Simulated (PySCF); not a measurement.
**C$_{2}$H$_{11}$N$_{3}$Si$_{2}$ (SMILES CN(C)[SiH]1N[SiH2]N1): density, localisation and related maps**

The calculation's input:

```
{"job": {"kind": "uv", "xc": "CAM-B3LYP", "basis": "def2-SVPD", "nstates": 8, "ntriplets": 3}, "charge": 0, "multiplicity": 1}
C     -1.424246     1.262730    -0.131586
N     -1.150990    -0.127377    -0.391174
C     -2.224361    -0.997052    -0.004416
Si     0.435461    -0.708639    -0.633417
N      1.422674     0.435192    -1.503542
Si     2.752341     0.419494    -0.391329
N      1.676103    -0.538036     0.580886
H     -1.613581     1.444133     0.933163
H     -0.568350     1.854153    -0.443083
H     -2.308367     1.580303    -0.694879
H     -2.402981    -0.964945     1.078067
H     -1.984895    -2.019063    -0.283489
H     -3.150000    -0.701098    -0.508084
H      0.330289    -2.054394    -1.188098
H      1.391486     0.701362    -2.469163
H      3.047367     1.731189     0.176992
H      3.933257    -0.303542    -0.856404
H      1.830034    -1.008091     1.453141
```

Run with:

```sh
OMP_NUM_THREADS=1 python probes_run.py task.json out
```

Geometry: GFN2-xTB.

Theory: PySCF, CAM-B3LYP/def2-SVPD, SCF density, gas phase.

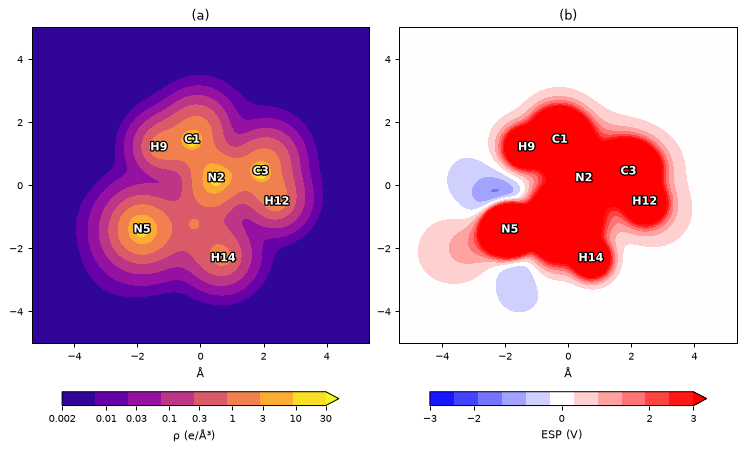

Figure 1. (a) total electron density; (b) molecular electrostatic potential on the plane of atoms N2, C3 and H12.

### What do the fields say about this system?

Atoms in the plane: C, N and H. C–N (1.43 Å): ρ is about 2 e/Å³ halfway. C–H (1.09 Å): the density is about 2 e/Å³ at the midpoint. In this plane, outside the dense part of the molecule, the potential is most negative (−1.4 V) near N5.

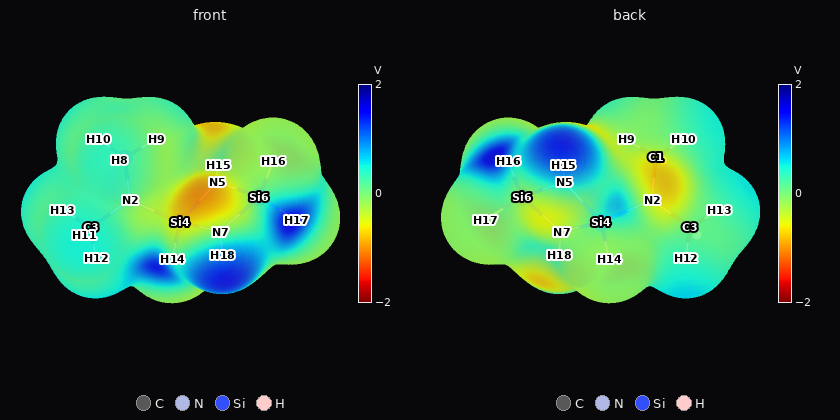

Figure 2. The molecular electrostatic potential painted on the density surface at 0.002 e/bohr³, seen from the front and from behind; red is negative and blue positive.

### Where is the surface potential most negative and most positive?

The most negative region (about −1.0 V) lies over N7, the most positive (about +1.5 V) over Si6.

### How polar is the molecule by this calculation?

Its dipole moment is 0.57 D.

Cost: the TDDFT CAM-B3LYP/def2-SVPD run behind this (18 atoms in its input) needed 2 min of wall time on one thread of Arm Neoverse N1, with a peak memory of 1.1 GiB. The host was shared with other jobs.
